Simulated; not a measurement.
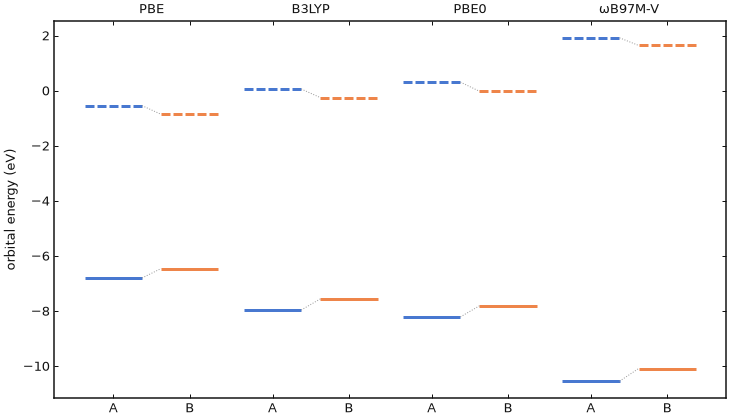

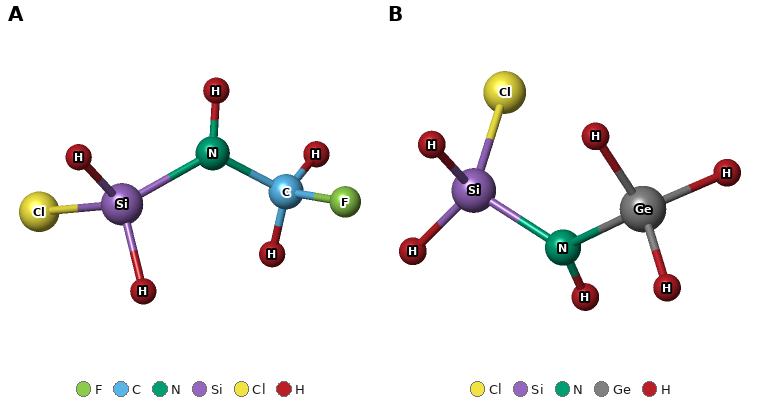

One change: A, CH₅ClFNSi (SMILES FCN[SiH2]Cl), becomes B, GeSiNH₆Cl (SMILES Cl[SiH2][NH][GeH3]). CH₂F (bound through C) on N is replaced by GeH₃. HOMO (solid) and LUMO (dashed) computed in def2-TZVPP at PBE0-D4/def2-TZVP geometries, both minima by their frequencies, gas phase. Empty levels above zero depend strongly on the basis.

> What does the change do to HOMO and LUMO?

PBE: the HOMO rises by 0.34 eV, the LUMO falls by 0.32 eV, and the separation goes from 6.26 to 5.60 eV. B3LYP: the HOMO rises by 0.40 eV, the LUMO falls by 0.31 eV, and the separation goes from 8.03 to 7.31 eV. PBE0: the HOMO rises by 0.40 eV, the LUMO falls by 0.33 eV, and the separation goes from 8.53 to 7.79 eV. ωB97M-V: the HOMO rises by 0.46 eV, the LUMO falls by 0.28 eV, and the separation goes from 12.47 to 11.73 eV.

> Do the functionals agree on the effect?

They agree on the direction for both levels; the HOMO shift lies between 0.34 and 0.46 eV and the LUMO shift between −0.33 and −0.28 eV, while the separations themselves differ by up to 6.2 eV between functionals.

Known limits of this run: one conformer of each flexible molecule.
